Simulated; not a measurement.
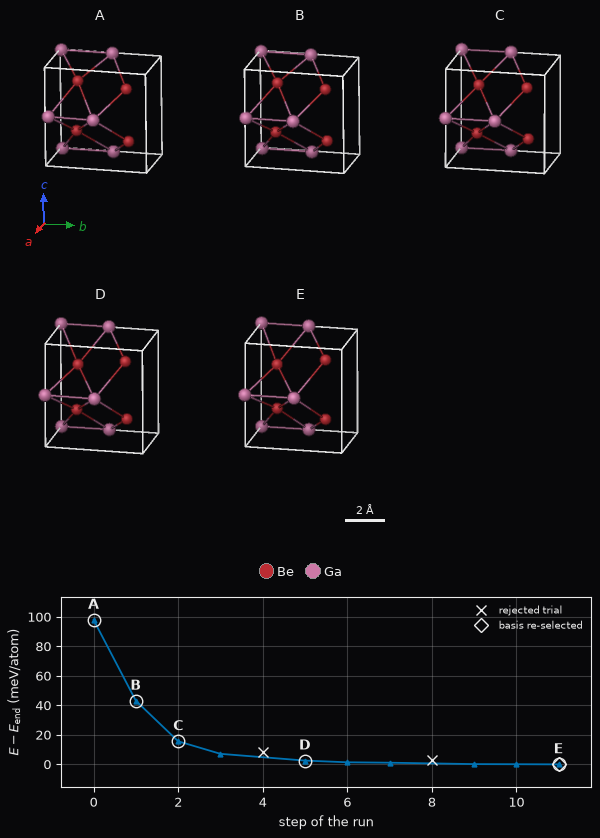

Frames of a relaxation of solid BeGa (built on the CuAu (L1_0)_123 type) (coarse preliminary run), marked on the history of the run. The picture is a ball-and-stick view of the cell of the calculation, seen slightly off an axis.

These are results of an electronic-structure code, DFT PBE, scalar-relativistic, plane waves, PAW, not measurements.

Input
```yaml
crystal:
  lattice:
    - [0.0043824737, 0.0886982834, 3.6241427225]
    - [5.3545771573, -0.0218844222, 0.0063960946]
    - [-0.0218844222, 5.3626071834, 0.1294525988]
  atoms:
    - { symbol: Be, position: [0.5089512385, 0.2344709573, 0.2836360003] }
    - { symbol: Be, position: [0.5132404509, 0.2524501959, 0.7904973527] }
    - { symbol: Be, position: [0.5437054233, 0.7544402863, 0.2165015622] }
    - { symbol: Be, position: [0.5142632496, 0.7320790162, 0.7412669397] }
    - { symbol: Ga, position: [-0.0257769095, 0.0280330432, 0.4960779516] }
    - { symbol: Ga, position: [0.012959469, 0.0150408343, 0.9939033469] }
    - { symbol: Ga, position: [-0.0784531365, 0.4631289853, 0.4818908937] }
    - { symbol: Ga, position: [0.0111102147, 0.5203566815, 0.996225953] }
basis:
  ecutwfc: 420
kpoints:
  mp_grid: { grid: [6, 4, 4] }
hamiltonian:
  xc: pbe
scf:
  occupations: { method: gaussian, width: 0.1 }
output:
  forces: true
  stress: true
  eigenvalues: true
relax:
  adjacent_minimum: "off"
  f_tol: 0.015
  max_steps: 120
  cell: { stress_tol: 0.15 }
```

Run as
```bash
dft run input.yaml --threads 1 --pin off --max-ram 2560MiB --backend cpu --events-out ev --progress --plain --runs-dir out
```

**What happens along the run?**

After 8 accepted moves (11 points after the start) the energy has fallen by 98.0 meV per atom. The largest force component goes from 2.4 to 0.0029 eV/Å. Pressure: 2.63 GPa at the start and 0.00 GPa at the end. The line search rejected the trial steps at points 4, 8 of the run, counted from 0. The SCF was repeated once at an unchanged geometry on a basis and grid sized afresh for the cell, which shifted the energy by 0.1 meV per atom at most. The atom that moves furthest relative to the cell is Be2 (0.44 Å roughly along −c). Largest moves by element: Be 0.44 Å, Ga 0.37 Å. The drawn cell changes as follows: a 3.625 → 3.659 Å (+0.9 %), b 5.355 → 5.111 Å (−4.6 %), c 5.364 → 5.596 Å (+4.3 %), α 90.5° → 90.0°, β 87.2° → 90.0°, γ 89.9° → 90.0°; the volume changes by +0.6 %. Among the contacts that change: Ga5–Ga7 3.032 → 2.503 Å, Be2–Ga7 2.996 → 2.543 Å, Be3–Ga7 3.048 → 2.742 Å, Be1–Ga7 2.238 → 2.543 Å. Among the angles between lasting bonds that change: Ga5–Be4–Ga6 108.2° → 121.5°, Ga6–Be2–Ga6 94.3° → 84.0°, Ga6–Be1–Ga7 83.3° → 91.6°. The space group (tolerance 0.01 Å) goes from P1 (No. 1) to Pmma (No. 51). The run took 5.4 min on 1 thread of Arm Neoverse V2 (shared host), peak memory 0.44 GiB. Energy changes below include the shifts from bases selected anew. From step 0 to 1: Ga5 moves most (0.12 Å), volume −2.0 %, energy −54.9 meV per atom. From step 1 to 2: Ga7 moves most (0.20 Å), energy −27.5 meV per atom. From step 2 to 5: Be2 moves most (0.18 Å), volume +2.9 %, energy −13.1 meV per atom. From step 5 to 11: Be1 moves most (0.07 Å), volume −0.2 %, energy −2.6 meV per atom.

```csv
step,"E − E(0), meV/atom","largest force component, eV/Å","pressure, GPa","volume, Å³/atom",note
0,0.00,2.3517,2.63,13.000,
1,-54.88,0.9800,2.58,12.741,
2,-82.35,0.2665,1.27,12.731,
3,-90.87,0.0881,0.40,12.908,
4,-89.86,0.4398,-0.08,13.233,rejected
5,-95.45,0.0871,-0.58,13.105,
6,-96.61,0.1054,-0.44,13.141,
7,-96.88,0.0807,-0.55,13.171,
8,-95.09,0.2100,-0.01,13.160,rejected
9,-97.84,0.0125,-0.11,13.098,
10,-97.92,0.0030,-0.01,13.081,
11,-98.01,0.0029,0.00,13.081,"same geometry, new basis"
```
